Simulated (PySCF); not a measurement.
# C4H10N2Si (SMILES CCNC[SiH2]C#N): what the fields show

```yaml
atoms:
  - { symbol: C, position_ang: [-1.6359, -0.9204, -0.7241] }
  - { symbol: C, position_ang: [-1.0261, -0.6329, 0.6507] }
  - { symbol: N, position_ang: [-0.7274, 0.7578, 0.9307] }
  - { symbol: C, position_ang: [0.2752, 1.3790, 0.0800] }
  - { symbol: Si, position_ang: [2.0066, 0.6110, 0.3284] }
  - { symbol: C, position_ang: [2.1070, -0.9489, -0.7006] }
  - { symbol: N, position_ang: [2.1541, -1.8995, -1.3392] }
  - { symbol: H, position_ang: [-1.9085, -1.9697, -0.7933] }
  - { symbol: H, position_ang: [-2.5304, -0.3177, -0.8777] }
  - { symbol: H, position_ang: [-0.9254, -0.7050, -1.5189] }
  - { symbol: H, position_ang: [-0.0991, -1.2047, 0.7601] }
  - { symbol: H, position_ang: [-1.7193, -0.9650, 1.4297] }
  - { symbol: H, position_ang: [-1.5879, 1.2975, 0.8919] }
  - { symbol: H, position_ang: [0.3282, 2.4307, 0.3754] }
  - { symbol: H, position_ang: [0.0021, 1.3723, -0.9882] }
  - { symbol: H, position_ang: [2.2480, 0.2309, 1.7184] }
  - { symbol: H, position_ang: [3.0320, 1.4966, -0.2332] }
```

Geometry: GFN2-xTB.

Computed with PBE0/pcSseg-1, SCF density, gas phase, non-relativistic in PySCF 2.14.0.

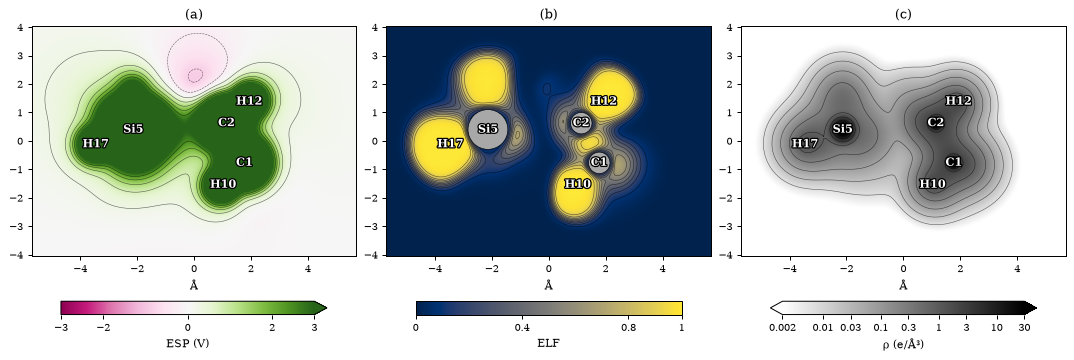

Figure 1. (a) molecular electrostatic potential; (b) ELF; (c) total electron density on the plane of atoms C1, C2 and H12. Grey discs cover the atomic cores in the ELF map.

Read the bonding off the picture.

Answer. The plane passes through C, Si and H nuclei.
C–C (1.53 Å): the density is about 1.6 e/Å³ at the midpoint; the ELF peaks at about 0.95 between the atoms, as expected for a covalent bond.
C–H (1.09 Å): the density is about 2 e/Å³ at the midpoint; the ELF climbs to about 1 towards the hydrogen, as it does in any bond to H (an ordinary covalent bond to hydrogen).
Si–H (1.47 Å): the density is about 0.82 e/Å³ at the midpoint; the ELF climbs to about 1 towards the hydrogen.
In this plane, outside the dense part of the molecule, the potential is most negative (−0.9 V) near N3, which lies off the plane.

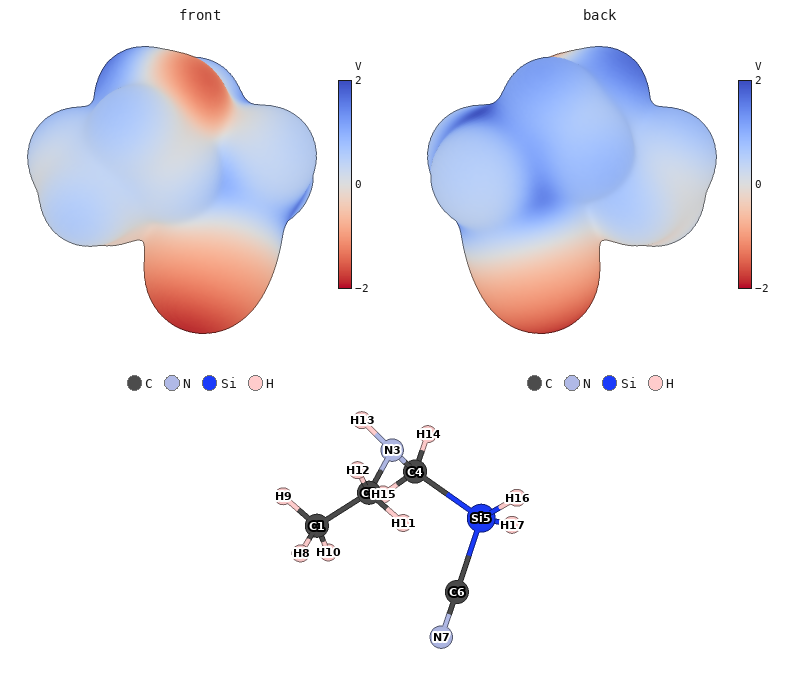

Figure 2. The molecular electrostatic potential painted on the density surface at 0.002 e/bohr³, seen from the front and from behind; red is negative and blue positive. The bare structure is drawn below in the same view.

Which sites attract a positive test charge, and which a negative one?

Answer. A positive charge is drawn to the negative regions and a negative charge to the positive ones. The most negative region (about −1.8 V, or −42 kcal/mol for a unit charge) lies over N7, the most positive (about +1.8 V, or +42 kcal/mol for a unit charge) over Si5. N7 is a likely acceptor of a hydrogen bond.

Cost: the PBE0/pcSseg-1 NMR shielding run behind this (17 atoms in its input) took 55 s (wall time) on one thread of Arm Neoverse N1, with a peak memory of 0.8 GiB. The host was shared with other jobs, which can slow a run.
